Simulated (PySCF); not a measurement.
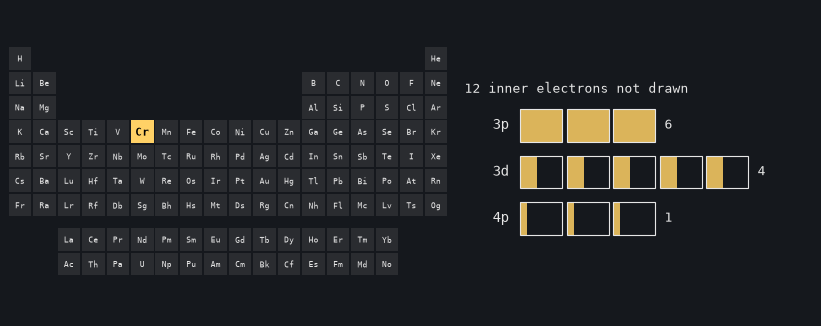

**Figure 1.** Left, the place of chromium in the periodic table; right, the outer shells of the nominal configuration: a box for each of the 2l + 1 orbitals, shaded by the share of the shell that is filled, with the electron count at the right.

Atomic calculation, with input and output: Cr⁺

System: Cr⁺, configuration 1s2 2s2 2p6 3s2 3p6 3d4 4p1, multiplicity 6.
Method: unrestricted LDA, aug-cc-pwCVTZ, non-relativistic, point nucleus (PySCF).

## Input file
```python
from pyscf import gto, scf, dft, mp, cc
import basis_set_exchange as bse
mol = gto.M(atom="Cr 0 0 0", charge=1, spin=5, symmetry="D2h",
            basis=gto.basis.parse(bse.get_basis("aug-cc-pwCVTZ", elements=["Cr"], fmt="nwchem")))
mf = dft.UKS(mol, xc="LDA,VWN")
mf.irrep_nelec = {'Ag': (4, 3), 'B1g': (1, 0), 'B2g': (1, 0), 'B3g': (1, 0), 'B1u': (3, 2), 'B2u': (2, 2), 'B3u': (2, 2)}
mf.kernel()
```

The script is an equivalent of what the driver set up; the driver started from orbitals of its own, so the log can be shorter than this script's would be, and it computed the properties (radii, ⟨L²⟩, response) afterwards. It held the occupations shell by shell, which the script's counts by irreducible representation don't always enforce.

## The program's output (extracts)
```
damping factor = 0
level_shift factor = 0
DIIS = <class 'pyscf.scf.diis.CDIIS'>
diis_start_cycle = 1
diis_space = 10
diis_damp = 0
SCF conv_tol = 1e-09
SCF conv_tol_grad = None
number electrons alpha = 14  beta = 9
XC functionals = LDA,VWN
    P. A. M. Dirac.,  Math. Proc. Cambridge Philos. Soc. 26, 376 (1930)
    F. Bloch.,  Z. Phys. 57, 545 (1929)
    S. H. Vosko, L. Wilk, and M. Nusair.,  Can. J. Phys. 58, 1200 (1980)
cycle= 1 E= -1041.70672145201  delta_E= -0.0273  |g|= 0.0606  |ddm|=  1.4
cycle= 2 E= -1041.7064331759  delta_E= 0.000288  |g|= 0.0731  |ddm|= 0.474
cycle= 3 E= -1041.70743881393  delta_E= -0.00101  |g|= 0.00516  |ddm|= 0.165
cycle= 4 E= -1041.70744241587  delta_E= -3.6e-06  |g|= 0.000506  |ddm|= 0.0144
cycle= 5 E= -1041.70744246578  delta_E= -4.99e-08  |g|= 1.64e-05  |ddm|= 0.00239
cycle= 6 E= -1041.70744246588  delta_E= -9.55e-11  |g|= 1.37e-06  |ddm|= 0.000456
converged SCF energy = -1041.70744246588  <S^2> = 8.7502686  2S+1 = 6.0000895
```

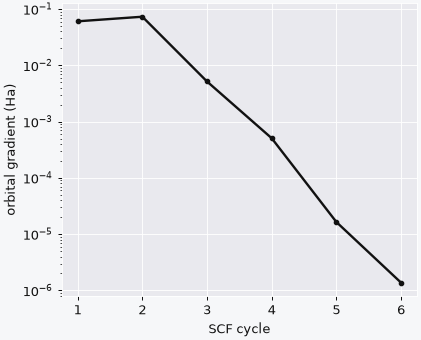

**Figure 2.** Convergence: orbital gradient against the SCF cycle. The residual falls almost steadily, with no more than small rises or pauses. It goes from 0.061 to 1.4×10⁻⁶ in 6 steps.

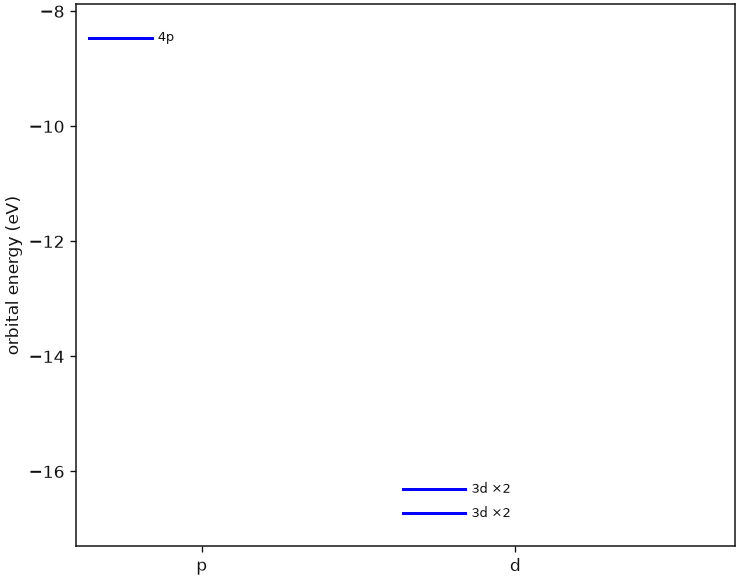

**Figure 3.** Orbital energies of the mean field, from the top down to −16.7 eV, by angular momentum, α spin at the left of each column and β at the right; ×n counts the orbitals under one label. Empty levels that the record names by l alone aren't drawn. The highest filled orbital is 4p α at −8.46 eV, the lowest empty one d α at −16.5 eV.

## Summary

- outcome: converged
- total energy: −1041.7074 hartree
- kinetic energy: 1041.1008 hartree
- ⟨S²⟩: 8.750
- ⟨L²⟩: 8.00
- SCF iterations: 6
- hardware: 1 CPU thread, shared host
- CPU time: 2.2 s (integrals apart)

## Remarks

The driver held the occupations shell by shell, and empty d and s levels lie below the filled 4p. This is not the ground configuration of the species. ⟨L²⟩ departs from that of the intended term, so the determinant mixes terms.
